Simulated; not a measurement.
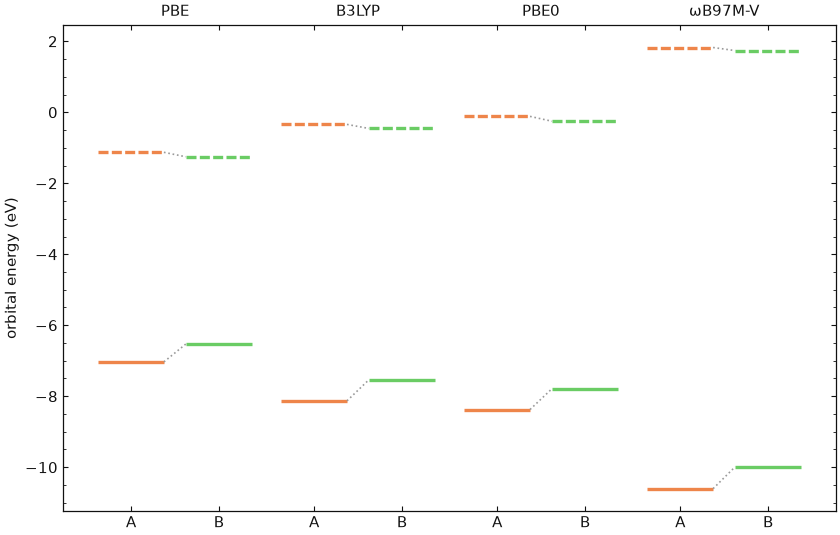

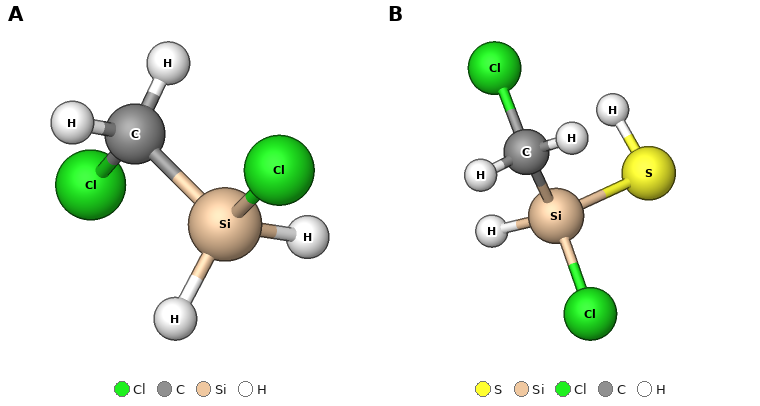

One change: A, CH₄Cl₂Si (SMILES ClC[SiH2]Cl), becomes B, CH₄Cl₂SSi (SMILES S[Si@@H](Cl)CCl). H on Si is replaced by SH. HOMO (solid) and LUMO (dashed) computed in def2-TZVPP at PBE0-D4/def2-TZVP geometries, both minima by their frequencies, gas phase. Empty levels above zero depend strongly on the basis.

Question: What does the change do to HOMO and LUMO?

Answer: PBE: the HOMO rises by 0.50 eV, the LUMO falls by 0.13 eV, and the separation goes from 5.90 to 5.27 eV. B3LYP: the HOMO rises by 0.60 eV, the LUMO falls by 0.12 eV, and the separation goes from 7.79 to 7.08 eV. PBE0: the HOMO rises by 0.59 eV, the LUMO falls by 0.14 eV, and the separation goes from 8.26 to 7.53 eV. ωB97M-V: the HOMO rises by 0.61 eV, the LUMO falls by 0.09 eV, and the separation goes from 12.43 to 11.73 eV.

Question: Do the functionals agree on the effect?

Answer: They agree on the direction for both levels; the HOMO shift lies between 0.50 and 0.61 eV and the LUMO shift between −0.14 and −0.09 eV, while the separations themselves differ by up to 6.5 eV between functionals.

Caveats: one conformer of each flexible molecule.
